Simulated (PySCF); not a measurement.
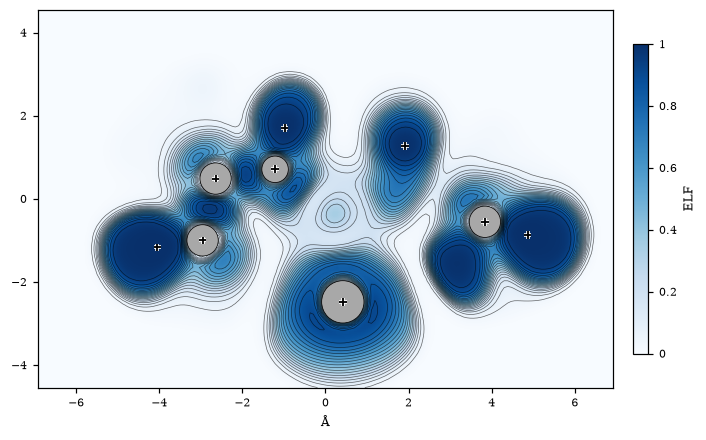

The ELF on a plane through atoms (crosses mark nuclei in the plane; grey discs cover the cores).

All numbers below come from CAM-B3LYP/def2-SVPD, SCF density, gas phase, scalar-relativistic core potentials on the heavy atoms in PySCF.

Candidates:
A. C$_{6}$H$_{8}$CuNO$_{2}$
B. C$_{3}$H$_{9}$F$_{3}$Ga$_{3}$N$_{3}$
C. C$_{6}$H$_{16}$Cl$_{2}$N$_{2}$Sn

Which candidate gave the map?

Candidate C: C$_{6}$H$_{16}$Cl$_{2}$N$_{2}$Sn on the plane of atoms C5, C7 and H14, which holds Cl, N, C and H. C–N (1.46 Å): the ELF peaks at about 0.95 between the atoms: a shared electron pair. C–C (1.52 Å): the ELF peaks at about 0.95 between the atoms; localised, covalent bonding.

Cost: 3 timed runs behind this (TDDFT CAM-B3LYP/def2-SVPD; inputs of 18 to 27 atoms) took 2.8 to 6.2 min of wall time each, on 2 threads of various Intel Xeon processors. The hosts were shared with other jobs, which can slow a run.
